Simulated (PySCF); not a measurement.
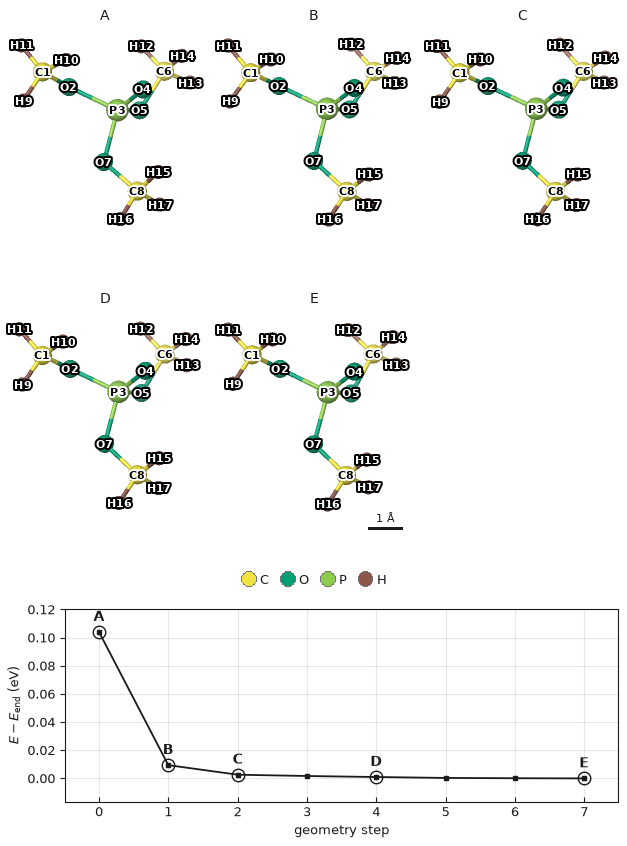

Frames of a relaxation of C$_{3}$H$_{9}$O$_{4}$P, marked on the history of the run. The picture is a ball-and-stick view, seen at a tilt.

The start comes from GFN2-xTB. Its atoms were then displaced at random by about 0.01 Å.

All numbers below come from PBE0-D3(BJ)/def2-SVP geometry optimisation, gas phase in PySCF 2.14.0, density-fitted response routines. 

What happens along the run?

Answer. H15 moves most after the best rigid fit: 0.16 Å. By element the largest moves are H 0.16 Å, O 0.11 Å, P 0.10 Å, C 0.04 Å. Among the contacts that change: C1–H11 1.058 → 1.098 Å, C1–O2 1.446 → 1.418 Å, P3–O5 1.581 → 1.600 Å, C6–H13 1.116 → 1.098 Å. Among the angles between lasting bonds that change: H9–C1–H11 112.9° → 109.2°, O2–C1–H10 108.6° → 110.8°, H10–C1–H11 111.8° → 109.7°. After 7 geometry steps the energy has fallen by 0.104 eV. From step 0 to 1: H14 moves most (0.21 Å), energy −0.095 eV. From step 1 to 2: H13 moves most (0.03 Å), energy −0.007 eV. From step 2 to 4: H14 moves most (0.06 Å), energy −0.002 eV. From step 4 to 7: H14 moves most (0.08 Å), energy −0.001 eV.

Time and hardware: the PBE0-D3(BJ)/def2-SVP geometry optimisation behind this (17 atoms in its input) took 2.2 min on one thread of Intel Xeon Platinum 8375C, with a peak memory of 0.66 GiB. The host was shared, so the time is rough.
